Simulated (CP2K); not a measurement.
# IPEA1-xTB run of C3H4ClN (SMILES [H]/N=C1/CC1Cl)

What is the energy difference between two shapes of C3H4ClN at IPEA1-xTB? 

Program for the calculation: CP2K 2026.2.

2 further runs of the same task are left out: 1 that didn't finish, 1 set aside as unsound or not needed.

## (1) The structure to begin with

The species is C3H4ClN (9 atoms), meant as a singlet with charge 0. As SMILES, `[H]/N=C1/CC1Cl`. The coordinates come from a GFN2-xTB relaxation.

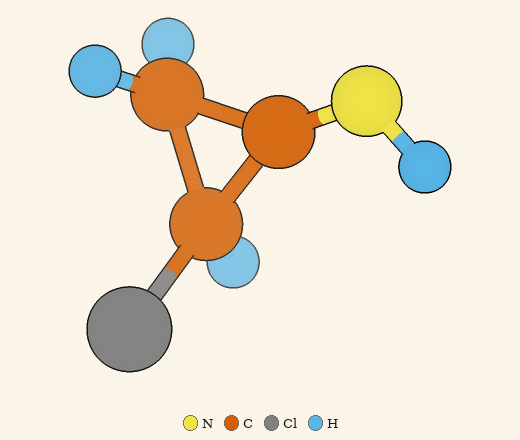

The structure, seen from a chosen angle (nitrogen yellow, carbon orange, chlorine grey, hydrogen blue).

## (2) Energy and gradient at IPEA1-xTB

File run.inp:

```
&GLOBAL
  PROJECT run
  RUN_TYPE ENERGY_FORCE
  PRINT_LEVEL MEDIUM
&END GLOBAL

&FORCE_EVAL
  METHOD QS
  &DFT
    ! Quickstep
    &QS
      METHOD XTB
      EPS_DEFAULT 1.0E-10
      &XTB
        GFN_TYPE TBLITE
        &TBLITE
          METHOD IPEA1
        &END TBLITE
        CHECK_ATOMIC_CHARGES F
      &END XTB
    &END QS
    &POISSON
      PERIODIC NONE
      POISSON_SOLVER ANALYTIC
    &END POISSON
    ! SCF settings
    &SCF
      SCF_GUESS ATOMIC
      EPS_SCF 1.0E-06
      MAX_SCF 150
      ADDED_MOS 2
      &DIAGONALIZATION
        ALGORITHM STANDARD
      &END DIAGONALIZATION
      &MIXING
        METHOD DIRECT_P_MIXING
        ALPHA 0.4
      &END MIXING
      &SMEAR ON
        METHOD FERMI_DIRAC
        ELECTRONIC_TEMPERATURE [K] 300
      &END SMEAR
    &END SCF
    ! extra output
    &PRINT
      &MOMENTS
        PERIODIC F
        REFERENCE COM
        MAX_MOMENT 1
      &END MOMENTS
      &MO ON
        ENERGIES T
        OCCUPATION_NUMBERS T
        NDIGITS 6
        &EACH
          QS_SCF 0
        &END EACH
        ADD_LAST NUMERIC
      &END MO
      &HIRSHFELD OFF
      &END HIRSHFELD
    &END PRINT
  &END DFT
  ! atoms, cell and kinds
  &SUBSYS
    &CELL
      ABC 15.7 15.5 15
      PERIODIC NONE
    &END CELL
    &COORD
      N      0.065090     1.383900    -1.315380
      C      0.108170     0.501190    -0.448450
      C      0.835330    -0.649930     0.067210
      C     -0.472590    -0.205290     0.710570
      Cl    -1.911810    -1.204730     0.482590
      H     -0.750140     1.996080    -1.291060
      H      0.830900    -1.551130    -0.529380
      H      1.748780    -0.505940     0.626210
      H     -0.453730     0.235850     1.697690
    &END COORD
    &TOPOLOGY
      &CENTER_COORDINATES
      &END CENTER_COORDINATES
    &END TOPOLOGY
  &END SUBSYS
  &PRINT
    &FORCES ON
    &END FORCES
  &END PRINT
&END FORCE_EVAL
```

On the command line:

```sh
$ OMP_NUM_THREADS=1 cp2k.psmp run.inp > run.out
```

Log:

```text
CP2K| version string:                                       CP2K version 2026.2
[...]
 GLOBAL| Method name                                                        CP2K
[...]
 GLOBAL| Run type                                                   ENERGY_FORCE
[...]
                             - Atoms:                                          9
[...]
                             - Spherical basis functions:                     37
[...]
 Number of electrons:                                                         28
[...]
  *** SCF run converged in    17 steps ***
[...]
  Fermi energy:                                                -0.27699985120764
[...]
 TB_DIPOLE| Moment [Debye]          1.13906982       0.46617917       0.89102674
 TB_DIPOLE| Derivative [a.u.]       0.00000000       0.00000000       0.00000000
[...]
 ENERGY| Total FORCE_EVAL ( QS ) energy [hartree]            -17.568807132681584
 FORCES| Atomic forces [hartree/bohr]
 FORCES|   Atom     x               y               z               |f|
 FORCES|      1  7.36197080E-04 -1.11712151E-03  4.58930111E-04   1.41441276E-03
 FORCES|      2  2.39235974E-03 -5.47649402E-03  5.81414984E-04   6.00444962E-03
 FORCES|      3 -2.52286437E-03 -9.01629041E-04 -9.39295555E-04   2.83902372E-03
 FORCES|      4 -1.48399045E-02 -5.82476754E-03  3.89620483E-04   1.59468645E-02
 FORCES|      5  1.96560271E-02  1.24740636E-02  1.94179632E-03   2.33609126E-02
 FORCES|      6 -4.68567773E-03  5.63264476E-03 -2.09893355E-03   7.62153428E-03
 FORCES|      7 -4.70277081E-04 -1.97269849E-03 -6.83859612E-04   2.14017845E-03
 FORCES|      8  1.10886292E-03  3.70581157E-04  2.32925355E-03   2.60620979E-03
 FORCES|      9 -1.37472315E-03 -3.18457895E-03 -1.97892673E-03   3.99343935E-03
 FORCES| Sum     7.63278329E-17 -2.35488712E-16  2.55871713E-17
 FORCES| Total atomic force                                       2.48868589E-16
[...]
```

Run time: 1 s. Hardware: 1 thread of Intel Xeon 6975P-C (Granite Rapids), shared host; peak memory 0.19 GiB.

## (3) The distorted shape

File qs.inp:

```
&GLOBAL
  PROJECT_NAME qs
  RUN_TYPE ENERGY_FORCE
  PRINT_LEVEL MEDIUM
&END GLOBAL
&FORCE_EVAL
  METHOD QUICKSTEP
  &DFT
    CHARGE 0
    MULTIPLICITY 1
    &QS
      METHOD XTB
      EPS_DEFAULT 1.0E-10
      &XTB
        GFN_TYPE TBLITE
        &TBLITE
          METHOD IPEA1
        &END TBLITE
        CHECK_ATOMIC_CHARGES F
      &END XTB
    &END QS
    # no periodic images
    &POISSON
      PERIODIC NONE
      POISSON_SOLVER ANALYTIC
    &END POISSON
    # self-consistent field
    &SCF
      SCF_GUESS ATOMIC
      EPS_SCF 1.0E-06
      MAX_SCF 150
      ADDED_MOS 2
      &DIAGONALIZATION
        ALGORITHM STANDARD
      &END DIAGONALIZATION
      &MIXING
        METHOD DIRECT_P_MIXING
        ALPHA 0.4
      &END MIXING
      &SMEAR ON
        METHOD FERMI_DIRAC
        ELECTRONIC_TEMPERATURE [K] 300
      &END SMEAR
    &END SCF
    # extra output
    &PRINT
      &MOMENTS
        PERIODIC F
        REFERENCE COM
        MAX_MOMENT 1
      &END MOMENTS
      &MO ON
        ENERGIES T
        OCCUPATION_NUMBERS T
        NDIGITS 6
        &EACH
          QS_SCF 0
        &END EACH
        ADD_LAST NUMERIC
      &END MO
      &HIRSHFELD OFF
      &END HIRSHFELD
    &END PRINT
  &END DFT
  &SUBSYS
    &CELL
      ABC [angstrom] 15.7 15.4 15
      PERIODIC NONE
    &END CELL
    &COORD
      N     -0.078997     1.417584    -1.282018
      C      0.109988     0.548616    -0.455484
      C      0.776671    -0.627101     0.064032
      C     -0.495256    -0.236210     0.780081
      Cl    -1.989278    -1.105655     0.566406
      H     -0.592669     1.940390    -1.383340
      H      0.896087    -1.494338    -0.314669
      H      1.696724    -0.404978     0.649769
      H     -0.532326     0.125995     1.635412
    &END COORD
    &TOPOLOGY
      &CENTER_COORDINATES
      &END CENTER_COORDINATES
    &END TOPOLOGY
  &END SUBSYS
  # extra output
  &PRINT
    &FORCES ON
    &END FORCES
  &END PRINT
&END FORCE_EVAL
```

On the command line:

```sh
$ OMP_NUM_THREADS=1 cp2k.psmp qs.inp > qs.out
```

Log:

```text
CP2K| version string:                                       CP2K version 2026.2
[...]
 GLOBAL| Method name                                                        CP2K
[...]
 GLOBAL| Run type                                                   ENERGY_FORCE
[...]
                             - Atoms:                                          9
[...]
                             - Spherical basis functions:                     37
[...]
 Number of electrons:                                                         28
[...]
  *** SCF run converged in    18 steps ***
[...]
  Fermi energy:                                                -0.26856507491356
[...]
 TB_DIPOLE| Moment [Debye]          1.75498545       0.68181821       0.31943213
 TB_DIPOLE| Derivative [a.u.]       0.00000000       0.00000000       0.00000000
[...]
 ENERGY| Total FORCE_EVAL ( QS ) energy [hartree]            -17.349378779000634
 FORCES| Atomic forces [hartree/bohr]
 FORCES|   Atom     x               y               z               |f|
 FORCES|      1  6.14079796E-01 -5.88301495E-01  8.31890624E-02   8.54466539E-01
 FORCES|      2 -2.79083454E-02 -5.85704915E-02  5.03764958E-02   8.21411563E-02
 FORCES|      3  1.60221177E-02  1.43809131E-01  8.32830749E-02   1.66954620E-01
 FORCES|      4 -5.32460264E-03 -4.41453418E-02 -2.05699601E-01   2.10450679E-01
 FORCES|      5  1.09853424E-02 -2.84382203E-03 -8.99897713E-03   1.44826331E-02
 FORCES|      6 -6.08710234E-01  6.12663090E-01 -1.09999388E-01   8.70622809E-01
 FORCES|      7  1.02062353E-02 -1.46847432E-01 -8.33312559E-02   1.69152102E-01
 FORCES|      8 -1.34046591E-02  1.84226044E-03 -3.08280335E-03   1.38774092E-02
 FORCES|      9  4.05434963E-03  8.23941013E-02  1.94263392E-01   2.11053290E-01
 FORCES| Sum    -2.40259201E-16  5.41233725E-16 -1.66533454E-16
 FORCES| Total atomic force                                       6.15135611E-16
[...]
```

It took 1 s on 1 thread of Intel Xeon 6975P-C (Granite Rapids), shared host; peak memory 0.19 GiB.

## (4) Outcome

Level: IPEA1-xTB.

```
                                                  quantity         value
                                 first shape: total energy  -17.56881 Eh
    first shape: dipole moment (from atomic charges alone)        1.52 D
                                  first shape: HOMO energy     -11.22 eV
                                  first shape: LUMO energy      -6.64 eV
                                first shape: HOMO–LUMO gap       4.57 eV
                     first shape: largest force on an atom    1.201 eV/Å
                             distorted shape: total energy  -17.34938 Eh
distorted shape: dipole moment (from atomic charges alone)        1.91 D
                              distorted shape: HOMO energy     -10.35 eV
                              distorted shape: LUMO energy      -6.41 eV
                            distorted shape: HOMO–LUMO gap       3.94 eV
                 distorted shape: largest force on an atom   44.769 eV/Å
                    energy change with the atoms displaced      5.971 eV
```

**Reading.** With the atoms displaced the energy rises by 5.97 eV (138 kcal/mol). The first shape isn't relaxed at this level, so the change isn't measured from a minimum. The largest force (first shape) is 1.20 eV/Å: the shape isn't a stationary point for this species at this level. The dipole (first shape) comes from point charges on the atoms alone, without atomic dipoles, so it is partial. The dipole (distorted shape) comes from point charges on the atoms alone, without atomic dipoles, so it is partial.
